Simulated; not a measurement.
BeTlH3: geometry relaxation (part 1 of 3)

- system: BeTlH3 (I4/mcm, 10 atoms in the cell)
- method: DFT, PBEsol, plane waves, PAW, no spin polarisation

The structure was built on a prototype by a generator; it need not be a known phase.

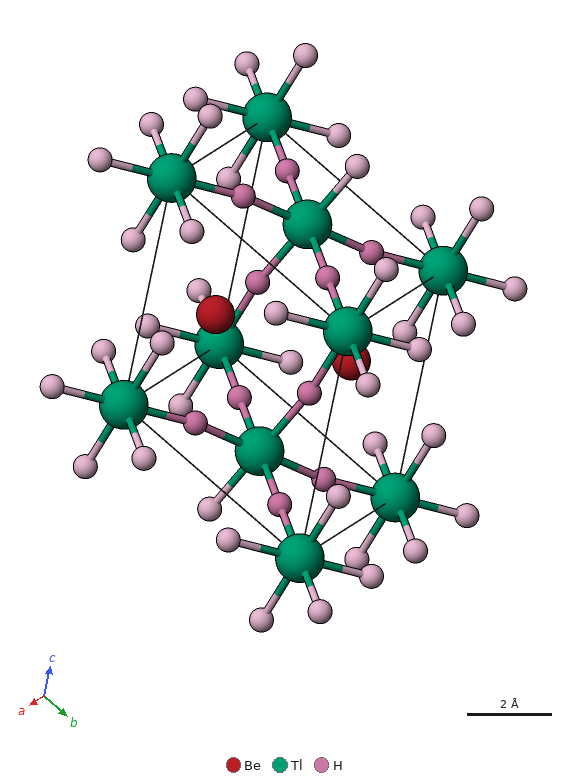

*The starting structure (ball-and-stick view of the cell of the calculation, seen slightly off an axis; neighbours outside the cell are drawn fainter). An atom can appear more than once, as a periodic image.*

**Input**
```yaml
crystal:
  lattice:
    - [-2.8392749, 2.8392749, 4.03359876]
    - [2.8392749, -2.8392749, 4.03359876]
    - [2.8392749, 2.8392749, -4.03359876]
  atoms:
    - { symbol: Be, position: [0.75, 0.25, 0.5] }
    - { symbol: Be, position: [0.25, 0.75, 0.5] }
    - { symbol: Tl, position: [0.0, 0.0, 0.0] }
    - { symbol: Tl, position: [0.5, 0.5, 0.0] }
    - { symbol: H, position: [0.77095745, 0.27095745, 0.0419149] }
    - { symbol: H, position: [0.27095745, 0.22904255, 0.5] }
    - { symbol: H, position: [0.72904255, 0.77095745, 0.5] }
    - { symbol: H, position: [0.22904255, 0.72904255, 0.9580851] }
    - { symbol: H, position: [0.75, 0.75, 0.0] }
    - { symbol: H, position: [0.25, 0.25, 0.0] }
kpoints:
  mp_grid: { grid: [6, 6, 6] }
hamiltonian:
  xc: pbesol
scf:
  occupations: { method: fermi_dirac, width: 0.03 }
relax:
  f_tol: 0.01
  cell: {}
  max_steps: 120
```

Hardware: 4 threads of Intel Xeon (Granite Rapids), 32 GiB of memory available, shared host.

Run as:
```bash
dft run input.yaml --threads 4 --pin off --max-ram 4608MiB --backend cpu --events-out ev --progress --plain --runs-dir out
```

**Log**
```
Engine: dft, x86_64-unknown-linux-gnu
Pseudopotentials: kind: paw
Pseudopotential: Be, paw, valence charge 2, recommended cutoff 420 eV (normal), Be.paw
Pseudopotential: Tl, paw, valence charge 13, recommended cutoff 420 eV (normal), Tl.paw
Pseudopotential: H, paw, valence charge 1, recommended cutoff 420 eV (normal), H.paw
Functional definition: PBEsol
  exchange = pbesol_x
  correlation = pbesol_c
Crystal: 10 atoms, lattice volume = 130.067 Å³
Basis set: ecut = 420 eV, 2637 PW (Γ), exchange–correlation on 80×80×80 points (8 copies of the dense FFT grid, shifted against one another)
Bands: 28, of which v1, the nominal top of the filled ones, is band 18 counted from 1 (17 counted from 0)
Symmetry: 16 space group operations
Space group: I4/mcm (ITA 140), of the structure as read, at distance tolerance 5.1e-5 Å
k-points: 30 of 216
Non-local potential: Be, projectors of the file, l = 0: 2, l = 1: 2, l = 2: 1
Non-local potential: Tl, projectors of the file, l = 0: 2, l = 1: 2, l = 2: 2, l = 3: 1
Non-local potential: H, projectors of the file, l = 0: 2, l = 1: 1
PAW form: soft (Blöchl's): semilocal exchange-correlation on the pseudo side does not see the compensation charge
PAW frozen core: Be, regenerated for the run's functional, and the local potential with it (the file was generated under x = pbe(κ = 0.804, μ = 0.2195149727645171), c = pbe(β = 0.06672455060314922))
PAW frozen core: Tl, regenerated for the run's functional, and the local potential with it (the file was generated under x = pbe(κ = 0.804, μ = 0.2195149727645171), c = pbe(β = 0.06672455060314922))
PAW one-centre angular grid: Be, 110 points (default); XC on 64 Gauss nodes
PAW one-centre angular grid: Tl, 590 points (default); XC on 64 Gauss nodes
PAW one-centre angular grid: H, 110 points (default); XC on 64 Gauss nodes
Initial density: superposition of atomic densities (neutral atoms: chi_scale 0, normalization atom), corrected by the library's trained network
Initial wavefunctions: pseudopotential atomic-orbital guess
Functional: x = pbesol(κ = 0.804, μ = 0.12345679012345678), c = pbesol(β = 0.046)
SCF iter   1: F=—  HF=-22855.158565 eV  |F-HF|=—  |Δ(HF+E_count)|=         —  Δρ=6.10e-3  dr2=4.22e-2  ethr=1.77e-3  ⟨swp⟩=6.6  Hψ=4416  notcnv=0  defer=7
preconditioner: auto → Kerker (q_TF=auto, 2.202 Å⁻¹)  [metal: Δε(μ)=0.019 eV  Ē_g=11.401 eV  σ=0.030 eV  W_gap=0.15  n_scr=14 (ndim 8)  ℏωp=19.5 eV  f_vac=0.000  D(μ)=4.46/eV (n_scr^D=26)]
SCF iter   2: F=—  HF=-22855.148836 eV  |F-HF|=—  |Δ(HF+E_count)|=   9.73e-3  Δρ=3.25e-3  dr2=1.24e-2  ethr=1.17e-4  ⟨swp⟩=1.7  Hψ=1133  notcnv=0  defer=48
SCF iter   3: F=—  HF=-22855.146409 eV  |F-HF|=—  |Δ(HF+E_count)|=   2.43e-3  Δρ=4.89e-4  dr2=3.59e-4  ethr=3.43e-5  ⟨swp⟩=2.5  Hψ=1282  notcnv=0  defer=52
SCF iter   4: F=—  HF=-22855.146355 eV  |F-HF|=—  |Δ(HF+E_count)|=   5.41e-5  Δρ=1.90e-4  dr2=6.50e-5  ethr=9.99e-7  ⟨swp⟩=1.7  Hψ=876  notcnv=0  defer=52
SCF iter   5: F=—  HF=-22855.146377 eV  |F-HF|=—  |Δ(HF+E_count)|=   2.16e-5  Δρ=4.40e-5  dr2=3.54e-6  ethr=1.81e-7  ⟨swp⟩=1.0  Hψ=788  notcnv=0  defer=52
SCF iter   6: F=—  HF=-22855.146377 eV  |F-HF|=—  |Δ(HF+E_count)|=   1.68e-8  Δρ=8.28e-6  dr2=1.19e-7  ethr=9.83e-9  ⟨swp⟩=2.0  Hψ=972  notcnv=0  defer=52
SCF iter   7: F=-22855.146377 eV  HF=-22855.146377 eV  |F-HF|=4.40e-10  |Δ(HF+E_count)|=   4.89e-8  Δρ=2.56e-6  dr2=7.45e-9  ethr=2.78e-10  ⟨swp⟩=4.0  Hψ=2233  notcnv=0
SCF 1 converged in 7 iterations: F = -22855.146377 eV  dr2 = 7.45e-9
  greatest PAW one-centre occupation: 0.961 electrons in one spin orbital (limit 2), on the Tl atom at site 3 (counted from 0), in its partial waves of l = 2
relax step   1: F+E_penalty+E_count = -22855.14637692 eV  Δ(F+E_penalty+E_count) = +0.000e0 eV  max|allowed force component| = 8.973e-2 eV/Å  Δτ_max = 0.0000 Å  P = -1.201 GPa  Ω = 130.067 Å³  (7 SCF iters, dr2 threshold 1.00e-7 eV, accepted)
Crystal: 10 atoms, lattice volume = 124.053 Å³
Basis set: ecut = 420 eV, 2429 PW (Γ), exchange–correlation on 80×80×80 points (8 copies of the dense FFT grid, shifted against one another)
Initial density: handed on by an earlier stage of this run
Initial wavefunctions: those handed on with the density
iter 1 solved again at ethr=1.18e-4 eV; its pass at ethr=3.10e-3 eV (dr2=4.24e-2 eV) is discarded
SCF iter   1: F=—  HF=-22855.316406 eV  |F-HF|=—  |Δ(HF+E_count)|=         —  Δρ=5.88e-3  dr2=4.13e-2  ethr=1.18e-4  ⟨swp⟩=2.0  Hψ=4559  notcnv=0
preconditioner: auto → Kerker (q_TF=auto, 2.220 Å⁻¹)  [metal: Δε(μ)=0.007 eV  Ē_g=11.651 eV  σ=0.030 eV  W_gap=0.06  n_scr=14 (ndim 8)  ℏωp=20.0 eV  f_vac=0.000  D(μ)=5.30/eV (n_scr^D=58)]
SCF iter   2: F=—  HF=-22855.308811 eV  |F-HF|=—  |Δ(HF+E_count)|=   7.59e-3  Δρ=3.54e-3  dr2=1.64e-2  ethr=1.15e-4  ⟨swp⟩=1.0  Hψ=840  notcnv=0
SCF iter   3: F=—  HF=-22855.304094 eV  |F-HF|=—  |Δ(HF+E_count)|=   4.72e-3  Δρ=4.49e-4  dr2=2.51e-4  ethr=4.56e-5  ⟨swp⟩=2.1  Hψ=1201  notcnv=0
SCF iter   4: F=—  HF=-22855.304144 eV  |F-HF|=—  |Δ(HF+E_count)|=   5.01e-5  Δρ=1.01e-4  dr2=1.46e-5  ethr=6.98e-7  ⟨swp⟩=1.9  Hψ=937  notcnv=0
SCF iter   5: F=-22855.304149 eV  HF=-22855.304149 eV  |F-HF|=1.14e-8  |Δ(HF+E_count)|=   4.86e-6  Δρ=2.39e-5  dr2=9.40e-7  ethr=2.78e-9  ⟨swp⟩=3.2  Hψ=3174  notcnv=0
SCF 2 converged in 5 iterations: F = -22855.304149 eV  dr2 = 9.40e-7
  greatest PAW one-centre occupation: 0.961 electrons in one spin orbital (limit 2), on the Tl atom at site 2 (counted from 0), in its partial waves of l = 2
relax step   2: F+E_penalty+E_count = -22855.30414898 eV  Δ(F+E_penalty+E_count) = -1.578e-1 eV  max|allowed force component| = 2.541e-1 eV/Å  Δτ_max = 0.1516 Å  P = +0.445 GPa  Ω = 124.053 Å³  energy of the carried Pulay correction = +4.567e-3 eV  (5 SCF iters, dr2 threshold 1.00e-6 eV, accepted)
Crystal: 10 atoms, lattice volume = 124.639 Å³
Basis set: ecut = 420 eV, 2421 PW (Γ), exchange–correlation on 80×80×80 points (8 copies of the dense FFT grid, shifted against one another)
iter 1 solved again at ethr=1.77e-4 eV; its pass at ethr=3.10e-3 eV (dr2=6.37e-2 eV) is discarded
SCF iter   1: F=—  HF=-22855.700233 eV  |F-HF|=—  |Δ(HF+E_count)|=         —  Δρ=7.23e-3  dr2=6.45e-2  ethr=1.77e-4  ⟨swp⟩=2.0  Hψ=4468  notcnv=0
preconditioner: auto → Kerker (q_TF=auto, 2.218 Å⁻¹)  [metal: Δε(μ)=0.021 eV  Ē_g=11.644 eV  σ=0.030 eV  W_gap=0.17  n_scr=14 (ndim 8)  ℏωp=20.0 eV  f_vac=0.000  D(μ)=3.18/eV (n_scr^D=14)]
SCF iter   2: F=—  HF=-22855.689220 eV  |F-HF|=—  |Δ(HF+E_count)|=   1.10e-2  Δρ=4.47e-3  dr2=2.68e-2  ethr=1.77e-4  ⟨swp⟩=1.0  Hψ=840  notcnv=0
SCF iter   3: F=—  HF=-22855.681640 eV  |F-HF|=—  |Δ(HF+E_count)|=   7.58e-3  Δρ=5.29e-4  dr2=4.05e-4  ethr=7.46e-5  ⟨swp⟩=2.0  Hψ=1195  notcnv=0
SCF iter   4: F=—  HF=-22855.681695 eV  |F-HF|=—  |Δ(HF+E_count)|=   5.43e-5  Δρ=2.14e-4  dr2=5.52e-5  ethr=1.12e-6  ⟨swp⟩=2.1  Hψ=1023  notcnv=0
SCF iter   5: F=—  HF=-22855.681713 eV  |F-HF|=—  |Δ(HF+E_count)|=   1.82e-5  Δρ=3.25e-5  dr2=2.16e-6  ethr=1.53e-7  ⟨swp⟩=2.2  Hψ=989  notcnv=0
SCF iter   6: F=-22855.681713 eV  HF=-22855.681713 eV  |F-HF|=5.44e-9  |Δ(HF+E_count)|=   2.30e-7  Δρ=1.11e-5  dr2=2.29e-7  ethr=2.78e-9  ⟨swp⟩=4.0  Hψ=2257  notcnv=0
SCF 3 converged in 6 iterations: F = -22855.681713 eV  dr2 = 2.29e-7
relax step   3: F+E_penalty+E_count = -22855.68171306 eV  Δ(F+E_penalty+E_count) = -3.776e-1 eV  max|allowed force component| = 3.947e-1 eV/Å  Δτ_max = 0.1953 Å  P = -0.812 GPa  Ω = 124.639 Å³  energy of the carried Pulay correction = +4.112e-3 eV  (6 SCF iters, dr2 threshold 1.00e-6 eV, accepted)
Crystal: 10 atoms, lattice volume = 122.283 Å³
Basis set: ecut = 420 eV, 2413 PW (Γ), exchange–correlation on 80×80×80 points (8 copies of the dense FFT grid, shifted against one another)
iter 1 solved again at ethr=1.85e-4 eV; its pass at ethr=3.10e-3 eV (dr2=6.67e-2 eV) is discarded
SCF iter   1: F=—  HF=-22856.210769 eV  |F-HF|=—  |Δ(HF+E_count)|=         —  Δρ=6.79e-3  dr2=6.95e-2  ethr=1.85e-4  ⟨swp⟩=1.8  Hψ=4619  notcnv=0
preconditioner: auto → none  [insulator: Δε(μ)=0.128 eV  Ē_g=11.689 eV  σ=0.030 eV  W_gap=0.57  n_scr=14 (ndim 8)  ℏωp=20.1 eV  f_vac=0.000  D(μ)=1.72/eV (n_scr^D=12)  ε∞_Penn≈4.0]
SCF iter   2: F=—  HF=-22856.191583 eV  |F-HF|=—  |Δ(HF+E_count)|=   1.92e-2  Δρ=2.75e-3  dr2=8.64e-3  ethr=1.85e-4  ⟨swp⟩=2.0  Hψ=1211  notcnv=0
SCF iter   3: F=—  HF=-22856.189319 eV  |F-HF|=—  |Δ(HF+E_count)|=   2.26e-3  Δρ=4.22e-4  dr2=1.43e-4  ethr=2.40e-5  ⟨swp⟩=2.1  Hψ=984  notcnv=0
SCF iter   4: F=—  HF=-22856.189302 eV  |F-HF|=—  |Δ(HF+E_count)|=   1.73e-5  Δρ=8.93e-5  dr2=1.09e-5  ethr=3.97e-7  ⟨swp⟩=2.1  Hψ=1338  notcnv=0
iter 5 did not close the SCF: its close was put off for the readings that it lacked (scf_convergence_deferred on its scf_iter line)
SCF iter   5: F=-22856.189299 eV  HF=-22856.189299 eV  |F-HF|=3.90e-8  |Δ(HF+E_count)|=   2.58e-6  Δρ=2.23e-5  dr2=4.25e-7  ethr=3.03e-8  ⟨swp⟩=2.0  Hψ=1330  notcnv=0
SCF iter   6: F=-22856.189300 eV  HF=-22856.189300 eV  |F-HF|=2.31e-9  |Δ(HF+E_count)|=   4.08e-8  Δρ=3.71e-6  dr2=1.09e-8  ethr=1.18e-9  ⟨swp⟩=2.0  Hψ=2567  notcnv=0
SCF 4 converged in 6 iterations: F = -22856.189300 eV  dr2 = 1.09e-8
  greatest PAW one-centre occupation: 0.962 electrons in one spin orbital (limit 2), on the Tl atom at site 3 (counted from 0), in its partial waves of l = 2
relax step   4: F+E_penalty+E_count = -22856.18929953 eV  Δ(F+E_penalty+E_count) = -5.076e-1 eV  max|allowed force component| = 4.138e-1 eV/Å  Δτ_max = 0.1973 Å  P = -1.235 GPa  Ω = 122.283 Å³  energy of the carried Pulay correction = +5.953e-3 eV  (6 SCF iters, dr2 threshold 1.00e-6 eV, accepted)
Crystal: 10 atoms, lattice volume = 119.292 Å³
Basis set: ecut = 420 eV, 2333 PW (Γ), exchange–correlation on 80×80×80 points (8 copies of the dense FFT grid, shifted against one another)
iter 1 solved again at ethr=1.98e-4 eV; its pass at ethr=3.10e-3 eV (dr2=7.14e-2 eV) is discarded
SCF iter   1: F=—  HF=-22856.712559 eV  |F-HF|=—  |Δ(HF+E_count)|=         —  Δρ=6.59e-3  dr2=7.19e-2  ethr=1.98e-4  ⟨swp⟩=1.9  Hψ=4550  notcnv=0
preconditioner: auto → Kerker (q_TF=auto, 2.234 Å⁻¹)  [metal: Δε(μ)=0.087 eV  Ē_g=11.827 eV  σ=0.030 eV  W_gap=0.46  n_scr=14 (ndim 8)  ℏωp=20.4 eV  f_vac=0.000  D(μ)=0.28/eV (n_scr^D=0)]
SCF iter   2: F=—  HF=-22856.699381 eV  |F-HF|=—  |Δ(HF+E_count)|=   1.32e-2  Δρ=4.09e-3  dr2=3.09e-2  ethr=1.98e-4  ⟨swp⟩=1.0  Hψ=840  notcnv=0
SCF iter   3: F=—  HF=-22856.689075 eV  |F-HF|=—  |Δ(HF+E_count)|=   1.03e-2  Δρ=5.25e-4  dr2=2.10e-4  ethr=8.59e-5  ⟨swp⟩=2.0  Hψ=1313  notcnv=0
SCF iter   4: F=—  HF=-22856.689164 eV  |F-HF|=—  |Δ(HF+E_count)|=   8.93e-5  Δρ=9.20e-5  dr2=1.22e-5  ethr=5.82e-7  ⟨swp⟩=2.5  Hψ=1059  notcnv=0
SCF iter   5: F=-22856.689167 eV  HF=-22856.689167 eV  |F-HF|=9.81e-8  |Δ(HF+E_count)|=   2.81e-6  Δρ=2.04e-5  dr2=9.03e-7  ethr=2.78e-9  ⟨swp⟩=4.8  Hψ=2643  notcnv=0
SCF 5 converged in 5 iterations: F = -22856.689167 eV  dr2 = 9.03e-7
  greatest PAW one-centre occupation: 0.964 electrons in one spin orbital (limit 2), on the Tl atom at site 2 (counted from 0), in its partial waves of l = 2
relax step   5: F+E_penalty+E_count = -22856.68916654 eV  Δ(F+E_penalty+E_count) = -4.999e-1 eV  max|allowed force component| = 2.728e-1 eV/Å  Δτ_max = 0.1986 Å  P = -1.019 GPa  Ω = 119.292 Å³  energy of the carried Pulay correction = +8.339e-3 eV  (5 SCF iters, dr2 threshold 1.00e-6 eV, accepted)
Crystal: 10 atoms, lattice volume = 115.547 Å³
Basis set: ecut = 420 eV, 2221 PW (Γ), exchange–correlation on 80×80×80 points (8 copies of the dense FFT grid, shifted against one another)
iter 1 solved again at ethr=2.05e-4 eV; its pass at ethr=3.10e-3 eV (dr2=7.38e-2 eV) is discarded
SCF iter   1: F=—  HF=-22856.977632 eV  |F-HF|=—  |Δ(HF+E_count)|=         —  Δρ=7.07e-3  dr2=7.36e-2  ethr=2.05e-4  ⟨swp⟩=2.1  Hψ=5227  notcnv=0
preconditioner: auto → Kerker (q_TF=auto, 2.246 Å⁻¹)  [metal: Δε(μ)=0.013 eV  Ē_g=12.090 eV  σ=0.030 eV  W_gap=0.11  n_scr=18 (ndim 8)  ℏωp=20.7 eV  f_vac=0.000  D(μ)=3.08/eV (n_scr^D=14)]
SCF iter   2: F=—  HF=-22856.963523 eV  |F-HF|=—  |Δ(HF+E_count)|=   1.41e-2  Δρ=4.10e-3  dr2=2.86e-2  ethr=2.04e-4  ⟨swp⟩=1.1  Hψ=844  notcnv=0
SCF iter   3: F=—  HF=-22856.954006 eV  |F-HF|=—  |Δ(HF+E_count)|=   9.52e-3  Δρ=5.05e-4  dr2=3.81e-4  ethr=7.94e-5  ⟨swp⟩=2.0  Hψ=1305  notcnv=0
SCF iter   4: F=—  HF=-22856.953957 eV  |F-HF|=—  |Δ(HF+E_count)|=   4.94e-5  Δρ=1.04e-4  dr2=1.23e-5  ethr=1.06e-6  ⟨swp⟩=2.0  Hψ=1072  notcnv=0
SCF iter   5: F=-22856.953959 eV  HF=-22856.953959 eV  |F-HF|=2.93e-7  |Δ(HF+E_count)|=   2.27e-6  Δρ=2.77e-5  dr2=9.60e-7  ethr=2.78e-9  ⟨swp⟩=4.9  Hψ=2663  notcnv=0
SCF 6 converged in 5 iterations: F = -22856.953959 eV  dr2 = 9.60e-7
  greatest PAW one-centre occupation: 0.966 electrons in one spin orbital (limit 2), on the Tl atom at site 3 (counted from 0), in its partial waves of l = 2
relax step   6: F+E_penalty+E_count = -22856.95395937 eV  Δ(F+E_penalty+E_count) = -2.648e-1 eV  max|allowed force component| = 1.111e-1 eV/Å  Δτ_max = 0.1287 Å  P = +1.739 GPa  Ω = 115.547 Å³  energy of the carried Pulay correction = +1.141e-2 eV  (5 SCF iters, dr2 threshold 1.00e-6 eV, accepted)
Crystal: 10 atoms, lattice volume = 126.805 Å³
Basis set: ecut = 420 eV, 2473 PW (Γ), exchange–correlation on 80×80×80 points (8 copies of the dense FFT grid, shifted against one another)
iter 1 solved again at ethr=1.18e-4 eV; its pass at ethr=3.10e-3 eV (dr2=4.24e-2 eV) is discarded
```

Run time: the PBEsol relaxation behind this (10 atoms in its input) needed 9.8 s of wall time on 4 threads of Intel Xeon 6975P-C (Granite Rapids). The machine was shared with other jobs. The program was a development build.
